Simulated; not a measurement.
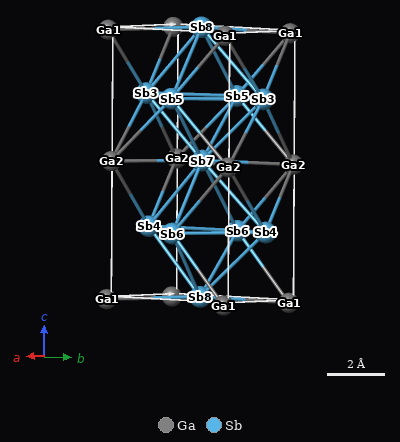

**Figure 1.** The structure as given in the input (ball-and-stick view of the cell of the calculation, set on other vectors, seen at an oblique angle; atoms are numbered from 1 in the order of the input). An atom can appear more than once, as a periodic image.

## Geometry relaxation, with input and output: GaSb3

The run: geometry relaxation of GaSb3 (P1, 8 atoms in the cell). Method and program: DFT r2SCAN, scalar-relativistic, plane waves, PAW.

The structure was made by swapping elements on the sites of another compound; it need not be a known phase. The run did not end well. It belongs to a series of runs on one base structure; here: Cu3Au (L1_2) type (Pm-3m, No. 221); cell x2, atoms moved at random (sigma 0.1 Å) and cell strained at random (1.5 %), then relaxed without symmetry. Figures and captions count atoms from 1; the log counts them from 0 in places.

Input:
```yaml
crystal:
  lattice:
    - [4.7349798657, -0.0110947088, -0.0832271809]
    - [-0.0110947088, 4.5892481305, -0.0263977051]
    - [-0.1664543618, -0.0527954103, 9.478931347]
  atoms:
    - { symbol: Ga, position: [0.0463914772, 0.0107450523, 0.0119366115] }
    - { symbol: Ga, position: [-0.0038055819, -0.0188774387, 0.4979806872] }
    - { symbol: Sb, position: [-0.0175356614, 0.4879089411, 0.2504400398] }
    - { symbol: Sb, position: [-0.0420772142, 0.4931587308, 0.7437675497] }
    - { symbol: Sb, position: [0.492116186, -0.0028312201, 0.254791803] }
    - { symbol: Sb, position: [0.5013827501, 0.0358384634, 0.7556975331] }
    - { symbol: Sb, position: [0.4980108029, 0.4832350813, 0.4892697371] }
    - { symbol: Sb, position: [0.5255172413, 0.5108223899, -0.0038839615] }
basis:
  ecutwfc: 500
kpoints:
  mp_grid: { grid: [6, 6, 4] }
hamiltonian:
  xc: r2scan
scf:
  occupations: { method: gaussian, width: 0.1 }
output:
  forces: true
  stress: true
  eigenvalues: true
relax:
  adjacent_minimum: "off"
  f_tol: 0.015
  max_steps: 120
  cell: { stress_tol: 0.15 }
```

Machine: 1 thread of Arm Neoverse N1, 24 GiB of memory available, shared host.

Launched with:
```bash
dft run input.yaml --threads 1 --pin off --max-ram 3072MiB --backend cpu --events-out ev --progress --plain --runs-dir out
```

Output:
```
Engine: dft, aarch64-unknown-linux-gnu
Pseudopotentials: kind: paw
Pseudopotential: Ga, paw, valence charge 13, recommended cutoff 500 eV (meta_gga), Ga.paw
Pseudopotential: Sb, paw, valence charge 15, recommended cutoff 500 eV (meta_gga), Sb.paw
Functional definition: r2SCAN
  parameter k0 = 0.174
  parameter k1 = 0.065
  parameter a1 = 4.9479
  exchange = r2scan_x(k0 = k0, k1 = k1, a1 = a1)
  correlation = r2scan_c
Crystal: 8 atoms, lattice volume = 205.906 Å³
Basis set: ecut = 500 eV, 5229 PW (Γ), exchange–correlation on 144×144×288 points (64 copies of the dense FFT grid, shifted against one another)
Bands: 70, of which v1, the nominal top of the filled ones, is band 58 counted from 1 (57 counted from 0)
Symmetry: 1 space group operations
Space group: P1 (ITA 1), of the structure as read, at distance tolerance 5.9e-5 Å
k-points: 76 of 144 (time reversal used)
Non-local potential: Ga, projectors of the file, l = 0: 2, l = 1: 2, l = 2: 3, l = 3: 1
Non-local potential: Sb, projectors of the file, l = 0: 2, l = 1: 2, l = 2: 2, l = 3: 2
PAW form: soft (Blöchl's): semilocal exchange-correlation on the pseudo side does not see the compensation charge
PAW frozen core: Ga, regenerated for the run's functional (the file was generated under x = pbe(κ = 0.804, μ = 0.2195149727645171), c = pbe(β = 0.06672455060314922))
PAW frozen core: Sb, regenerated for the run's functional (the file was generated under x = pbe(κ = 0.804, μ = 0.2195149727645171), c = pbe(β = 0.06672455060314922))
PAW one-centre angular grid: Ga, 590 points (default); XC on 160 Gauss nodes
PAW one-centre angular grid: Sb, 590 points (default); XC on 160 Gauss nodes
Initial density: superposition of atomic densities (neutral atoms: chi_scale 0, normalization atom), corrected by the library's trained network
Initial wavefunctions: pseudopotential atomic-orbital guess
Functional: x = r2scan, c = r2scan; τ floored in thin density (d = 2e-4 eV/Å³)
SCF iter   1: F=—  HF=-46572.423359 eV  |F-HF|=—  |Δ(HF+E_count)|=         —  Δρ=6.23e-3  dr2=4.48e-2  dr2_τ=1.75e-3  ethr=1.77e-3  ⟨swp⟩=9.5  Hψ=22651  notcnv=0  defer=9
preconditioner: auto → Kerker (q_TF=auto, 2.479 Å⁻¹)  [metal: Δε(μ)=0.020 eV  Ē_g=11.564 eV  σ=0.100 eV  W_gap=0.11  n_scr=54 (ndim 8)  ℏωp=19.4 eV  f_vac=0.000  D(μ)=4.01/eV (n_scr^D=18)]
SCF iter   2: F=—  HF=-46572.474388 eV  |F-HF|=—  |Δ(HF+E_count)|=   5.10e-2  Δρ=2.63e-3  dr2=1.90e-2  dr2_τ=1.30e-4  ethr=3.86e-5  ⟨swp⟩=2.0  Hψ=10965  notcnv=0  defer=297
SCF iter   3: F=—  HF=-46572.476536 eV  |F-HF|=—  |Δ(HF+E_count)|=   2.15e-3  Δρ=1.67e-3  dr2=8.42e-3  dr2_τ=5.27e-5  ethr=1.64e-5  ⟨swp⟩=2.0  Hψ=6379  notcnv=0  defer=297
SCF iter   4: F=—  HF=-46572.477591 eV  |F-HF|=—  |Δ(HF+E_count)|=   1.06e-3  Δρ=4.38e-4  dr2=5.89e-4  dr2_τ=6.81e-6  ethr=7.26e-6  ⟨swp⟩=2.0  Hψ=6933  notcnv=0  defer=297
SCF iter   5: F=—  HF=-46572.477687 eV  |F-HF|=—  |Δ(HF+E_count)|=   9.59e-5  Δρ=1.83e-4  dr2=4.71e-5  dr2_τ=1.56e-6  ethr=5.07e-7  ⟨swp⟩=2.0  Hψ=7171  notcnv=0  defer=297
SCF iter   6: F=—  HF=-46572.477752 eV  |F-HF|=—  |Δ(HF+E_count)|=   6.51e-5  Δρ=4.23e-5  dr2=5.04e-6  dr2_τ=4.87e-8  ethr=4.06e-8  ⟨swp⟩=2.4  Hψ=8187  notcnv=0  defer=297
SCF iter   7: F=—  HF=-46572.477756 eV  |F-HF|=—  |Δ(HF+E_count)|=   4.16e-6  Δρ=1.36e-5  dr2=6.42e-7  dr2_τ=6.68e-9  ethr=4.35e-9  ⟨swp⟩=3.0  Hψ=10161  notcnv=0  defer=297
SCF iter   8: F=-46572.477756 eV  HF=-46572.477756 eV  |F-HF|=1.14e-8  |Δ(HF+E_count)|=   6.52e-8  Δρ=4.07e-6  dr2=5.70e-8  dr2_τ=6.46e-10  ethr=8.62e-11  ⟨swp⟩=8.9  Hψ=23502  notcnv=0
SCF 1 converged in 8 iterations: F = -46572.477756 eV  dr2 = 5.70e-8
  greatest PAW one-centre occupation: 0.994 electrons in one spin orbital (limit 2), on the Ga atom at site 1 (counted from 0), in its partial waves of l = 2
relax step   1: F+E_penalty+E_count = -46572.47775639 eV  Δ(F+E_penalty+E_count) = +0.000e0 eV  max|allowed force component| = 2.418e-1 eV/Å  Δτ_max = 0.0000 Å  P = +1.274 GPa  Ω = 205.906 Å³  (8 SCF iters, dr2 threshold 1.00e-7 eV, accepted)
Crystal: 8 atoms, lattice volume = 212.561 Å³
Basis set: ecut = 500 eV, 5393 PW (Γ), exchange–correlation on 144×144×288 points (64 copies of the dense FFT grid, shifted against one another)
Initial density: handed on by an earlier stage of this run
Initial wavefunctions: those handed on with the density
iter 1 solved again at ethr=2.65e-5 eV; its pass at ethr=3.10e-3 eV (dr2=3.08e-2 eV) is discarded
SCF iter   1: F=—  HF=-46572.188410 eV  |F-HF|=—  |Δ(HF+E_count)|=         —  Δρ=2.81e-3  dr2=3.19e-2  dr2_τ=2.31e-1  ethr=2.65e-5  ⟨swp⟩=2.0  Hψ=26817  notcnv=0
preconditioner: auto → Kerker (q_TF=auto, 2.466 Å⁻¹)  [metal: Δε(μ)=0.024 eV  Ē_g=11.364 eV  σ=0.100 eV  W_gap=0.13  n_scr=54 (ndim 8)  ℏωp=19.1 eV  f_vac=0.000  D(μ)=3.84/eV (n_scr^D=16)]
SCF iter   2: F=—  HF=-46572.549730 eV  |F-HF|=—  |Δ(HF+E_count)|=   3.61e-1  Δρ=1.79e-3  dr2=4.54e-3  dr2_τ=1.31e-4  ethr=2.65e-5  ⟨swp⟩=2.9  Hψ=10799  notcnv=0
SCF iter   3: F=—  HF=-46572.550948 eV  |F-HF|=—  |Δ(HF+E_count)|=   1.22e-3  Δρ=1.16e-3  dr2=2.14e-3  dr2_τ=1.90e-5  ethr=3.91e-6  ⟨swp⟩=1.9  Hψ=5737  notcnv=0
SCF iter   4: F=—  HF=-46572.551701 eV  |F-HF|=—  |Δ(HF+E_count)|=   7.53e-4  Δρ=2.58e-4  dr2=1.90e-4  dr2_τ=1.75e-6  ethr=1.85e-6  ⟨swp⟩=2.0  Hψ=6637  notcnv=0
SCF iter   5: F=—  HF=-46572.551856 eV  |F-HF|=—  |Δ(HF+E_count)|=   1.55e-4  Δρ=7.07e-5  dr2=2.65e-5  dr2_τ=1.97e-7  ethr=1.64e-7  ⟨swp⟩=2.0  Hψ=7461  notcnv=0
SCF iter   6: F=—  HF=-46572.551862 eV  |F-HF|=—  |Δ(HF+E_count)|=   6.34e-6  Δρ=5.65e-5  dr2=1.15e-5  dr2_τ=7.81e-8  ethr=2.28e-8  ⟨swp⟩=2.0  Hψ=7457  notcnv=0
SCF iter   7: F=—  HF=-46572.551860 eV  |F-HF|=—  |Δ(HF+E_count)|=   2.45e-6  Δρ=3.31e-5  dr2=4.72e-6  dr2_τ=2.57e-8  ethr=9.89e-9  ⟨swp⟩=2.0  Hψ=7253  notcnv=0
SCF iter   8: F=—  HF=-46572.551860 eV  |F-HF|=—  |Δ(HF+E_count)|=   3.14e-7  Δρ=1.52e-5  dr2=9.80e-7  dr2_τ=4.65e-9  ethr=4.06e-9  ⟨swp⟩=2.3  Hψ=7092  notcnv=0
```

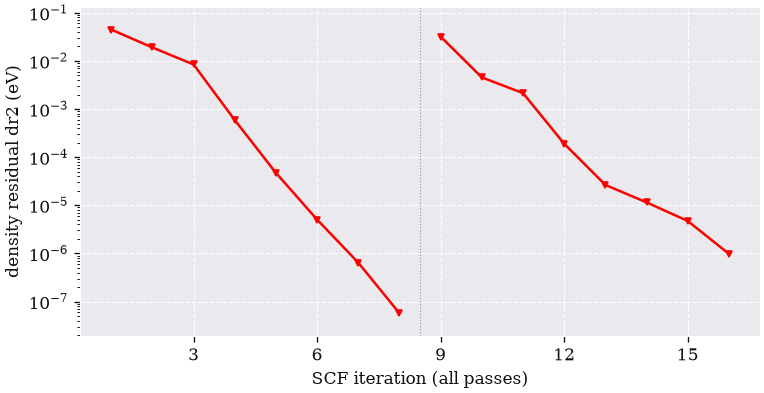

**Figure 2.** Convergence of the self-consistent field: density residual dr2 against the SCF iteration. Dotted lines part the SCF passes that the log prints in full.

```
Step cancelled. What follows is not a result of the run: it is the report of the last solve that finished, which converged after 8 SCF iterations.
Free energy (F): -46572.477756 eV
Harris-Foulkes:  -46572.477756 eV  (|F-HF|=1.14e-8)
Internal energy: -46572.457454 eV  (E = F + TS)
E sigma→0 (E₀):  -46572.467605 eV
Entropy (-TS):   -0.020302 eV (-2.538 meV/atom)
Fermi energy:    10.846811 eV
--- Per-component energies (eV) ---
  E_band       = -1055.589984
  E_kinetic    = 1462.652314
  E_local      = -12474.386238  (includes V_loc(G=0)·N_el)
  E_nonlocal   = 3019.007748
  E_hartree    = 5742.093027
  E_xc         = -888.459047
  E_vxc        = -736.664508  (∫ρ·V_xc dr)
  E_paw        = -31601.810384  (= ΣΔE_a)
  E_vpaw       = -3859.422932  (= ΣTr[D̂ρ^β])
  E_aug_tail   = -0.000085  (compensation charges beyond the density's cutoff)
  E_vtau       = 49.046580  (kinetic-family band-sum trace: ∫τ·v_τ [+ j·A + Jᵃ·Aᵃ] dr)
  E_ewald      = -11833.284872
  E_core_change = 1.730082  (= ΣΔE_core)
  E_smearing   = -0.020302  (= −TS)
  E_closure    = 0.000000  (closes the sum)
  Σ components = -46572.477756   (vs F -46572.477756, Δ=0.00e0)
--- Forces (eV/Å), atoms counted from 1 ---
  atom   1  Ga     0.11006271    -0.08768549    -0.08140113
  atom   2  Ga     0.15400202    -0.09798027     0.14314849
  atom   3  Sb    -0.08257017     0.02452049    -0.11998898
  atom   4  Sb     0.11471750     0.14957055     0.06056498
  atom   5  Sb     0.02472560    -0.01381282    -0.01048414
  atom   6  Sb    -0.24176047    -0.17218192    -0.05337096
  atom   7  Sb    -0.06803363     0.10672724     0.13900272
  atom   8  Sb    -0.01108549     0.09082148    -0.07744848
  max |Σ_I F_I| component: 5.81e-5 eV/Å
--- Stress (GPa, compression-positive) ---
        0.943458       0.187616       0.247166
        0.187616       1.055320       0.214594
        0.247166       0.214593       1.821942
  P = ⅓ Tr σ = 1.2736 GPa (12.736 kbar)
--- Band table (eV; the first three rows and the last of 76) ---
  k-point 0: bands = ["-19.3824", "-19.3785", "-19.3697", "-19.3605", "-19.3565", "-19.3219", "-19.3181", "-19.3139", "-19.3081", "-19.3002", "-19.2961", "-19.2891", "-19.2844", "-19.2813", "-19.2783", "-19.2747", "-19.2707", "-19.2671", "-19.2644", "-19.2585", "-19.2521", "-19.2454", "-19.2415", "-19.2387", "-19.2338", "-19.2253", "-19.2148", "-19.2099", "-19.2029", "-19.1784", "-4.6792", "-4.6761", "-4.6732", "-4.6702", "-4.6677", "-4.6369", "-4.6346", "-4.6307", "-4.6295", "-4.6248", "-2.4512", "-1.1664", "-0.1327", "3.1322", "3.3680", "3.6082", "5.6328", "5.8747", "5.9289", "6.3201", "6.6749", "7.3310", "7.6350", "8.2944", "8.6389", "9.8247", "9.9654", "11.1057", "11.5221", "11.7278", "12.5720", "12.6038", "12.6988", "12.8757", "13.3943", "13.4667", "13.7690", "14.8639", "15.0635", "15.6659"]
  k-point 1: bands = ["-19.3809", "-19.3762", "-19.3675", "-19.3589", "-19.3555", "-19.3322", "-19.3263", "-19.3203", "-19.3087", "-19.2980", "-19.2942", "-19.2878", "-19.2823", "-19.2787", "-19.2769", "-19.2749", "-19.2704", "-19.2664", "-19.2578", "-19.2569", "-19.2505", "-19.2445", "-19.2405", "-19.2387", "-19.2318", "-19.2252", "-19.2186", "-19.2142", "-19.2041", "-19.1784", "-4.6791", "-4.6760", "-4.6732", "-4.6701", "-4.6676", "-4.6369", "-4.6346", "-4.6308", "-4.6295", "-4.6248", "-2.3495", "-1.5455", "0.4415", "2.5773", "3.3413", "3.5814", "5.5619", "5.8485", "6.1982", "6.3711", "6.9454", "7.1733", "7.4736", "8.8162", "9.2217", "9.8577", "10.2144", "10.6664", "11.1756", "11.3719", "11.4731", "12.0701", "12.5711", "12.7522", "13.2130", "13.3833", "14.8616", "15.3002", "15.5073", "16.1201"]
  k-point 2: bands = ["-19.3802", "-19.3718", "-19.3647", "-19.3573", "-19.3533", "-19.3415", "-19.3331", "-19.3290", "-19.3092", "-19.2940", "-19.2913", "-19.2862", "-19.2831", "-19.2789", "-19.2775", "-19.2745", "-19.2711", "-19.2675", "-19.2555", "-19.2501", "-19.2439", "-19.2417", "-19.2403", "-19.2378", "-19.2290", "-19.2276", "-19.2229", "-19.2205", "-19.2055", "-19.1783", "-4.6791", "-4.6759", "-4.6731", "-4.6700", "-4.6676", "-4.6370", "-4.6346", "-4.6308", "-4.6296", "-4.6249", "-2.1134", "-1.9528", "1.3963", "1.5625", "3.3680", "3.5424", "5.6060", "5.8121", "6.3521", "6.5149", "6.7101", "6.7917", "8.8793", "8.9657", "9.6819", "9.7801", "10.1854", "10.2171", "10.7003", "10.8593", "11.2344", "11.4111", "12.5313", "12.7847", "12.9766", "13.1326", "15.8723", "15.9074", "16.1570", "16.2736"]
  k-point 75: bands = ["-19.3500", "-19.3471", "-19.3402", "-19.3391", "-19.3319", "-19.3262", "-19.3233", "-19.3150", "-19.3100", "-19.3068", "-19.3002", "-19.2967", "-19.2946", "-19.2872", "-19.2829", "-19.2786", "-19.2762", "-19.2692", "-19.2633", "-19.2620", "-19.2584", "-19.2470", "-19.2456", "-19.2387", "-19.2354", "-19.2298", "-19.2279", "-19.2192", "-19.2136", "-19.1954", "-4.6890", "-4.6816", "-4.6780", "-4.6699", "-4.6601", "-4.6483", "-4.6400", "-4.6343", "-4.6267", "-4.6197", "0.3238", "0.6479", "0.8709", "1.0832", "1.1581", "1.5458", "3.7389", "4.0841", "5.5825", "5.6857", "6.3540", "6.5830", "6.6483", "6.8411", "7.3836", "7.5643", "12.0343", "12.0867", "12.8009", "12.8328", "12.9533", "13.2534", "14.2204", "14.5738", "14.8119", "15.0494", "15.1121", "15.4740", "16.4701", "16.6062"]
End of that report.
Error: SIGTERM received: cancelled by the caller after 8 completed SCF iterations
```

Outcome:

- outcome: stopped at the time limit
- space group (tolerance 0.01 Å): P1 (1)
- wall time: 12 min
- peak memory: 1.4 GiB

What went wrong:

The run was cut off by its time limit, so the output is incomplete.
